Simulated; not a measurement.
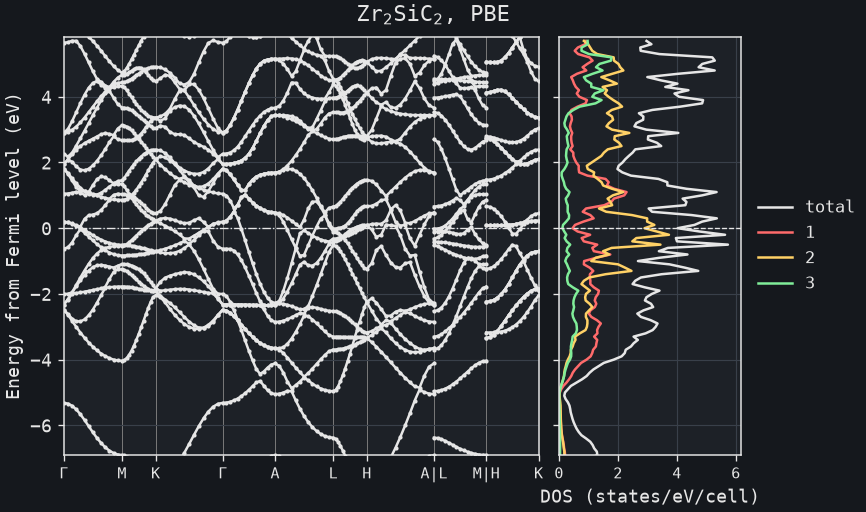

Band structure and density of states. Energies are counted from the Fermi level. The partial curves are projected on Löwdin-orthogonalised atomic shells.

The material is Zr₂SiC₂, space group P6/mmm (No. 191), 5 atoms in the cell.

Computed with an electronic-structure code: DFT PBE, scalar-relativistic, plane waves, PAW, no spin polarisation, 12×12×8 k mesh.

### Assign each number in the legend. The candidates: C 2p, Si 3p, Zr 4d.

1 is C 2p; 2 is Zr 4d; 3 is Si 3p.

### Metal, semiconductor or insulator?

A metal: bands cross the Fermi level along this path.

The structure is an invented one, so it need not be a known or stable phase.

Time and hardware: the PBE single point behind this (5 atoms in its input) took 50 s of wall time on one thread of Arm Neoverse V2, with a peak memory of 0.51 GiB. The host was shared, so the time is rough. The program was a development build.
